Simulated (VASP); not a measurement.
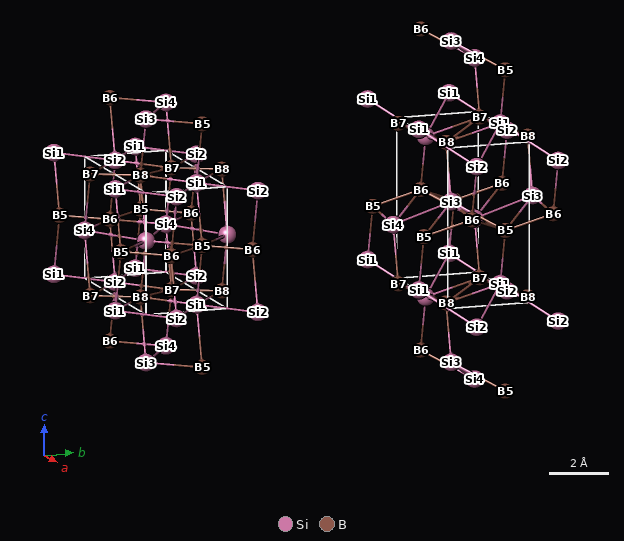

Two geometries of solid SiB (a generated structure, set up in Pnma), drawn at one scale. One is the start of a relaxation, the other its converged end. The picture is a ball-and-stick view of the cell of the calculation, seen slightly off an axis.

These are results of Kohn-Sham DFT of a periodic cell, PBE, VASP PAW PBE potentials, recommended (VASP), not measurements. (plane-wave cutoff 520 eV; k-point mesh 6 × 10 × 8; occupations gaussian; smearing width 0.1 eV; no spin polarisation)

Which geometry has the lower energy?

Answer. The right one is the relaxed one. The run lets cell and atoms move. Over 74 geometry steps the energy falls by 218 meV per atom. Largest force component: 0.26 eV/Å at the start, 0.0077 eV/Å at the end. Pressure: 0.68 GPa at the start and 0.05 GPa at the end. The largest moves relative to the cell, 0.56 Å, are those of Si1, Si2, Si3 and Si4. Si1 goes along +c. Largest moves by element: Si 0.56 Å, B 0.35 Å. The drawn cell changes as follows: a 6.289 → 5.245 Å (−16.6 %), b 2.972 → 2.977 Å (+0.2 %), c 4.290 → 5.659 Å (+31.9 %); the volume changes by +10.2 %. Among the contacts that change: Si1–B5 2.173 → 3.711 Å, Si1–Si3 2.804 → 3.308 Å, Si1–B7 2.575 → 2.113 Å, Si1–B5 (another image) 2.266 → 2.052 Å. Near contacts open: Si1–B5 (2.17 → 3.71 Å), Si2–B6 (2.17 → 3.71 Å), Si3–B8 (2.17 → 3.71 Å), Si4–B7 (2.17 → 3.71 Å). Among the angles between lasting bonds that change: Si2–Si1–B8 171.7° → 132.2°, Si1–B8–B7 166.1° → 133.7°, Si2–Si1–B5 77.1° → 103.1°. The space group stays Pnma (No. 62). At step 42 the optimiser overshot: the energy rose above the start, and later steps came back. The volume changes by over a tenth within one run on a fixed set of plane waves, so the end point should be relaxed again from the new cell.

The PBE cell relaxation behind this (8 atoms in its input) took 12 min on 4 MPI ranks of Intel Xeon Platinum 8559C (Emerald Rapids). The command was `mpirun -np 4 vasp_std > vasp.out`. The host was shared with other jobs, which can slow a run.
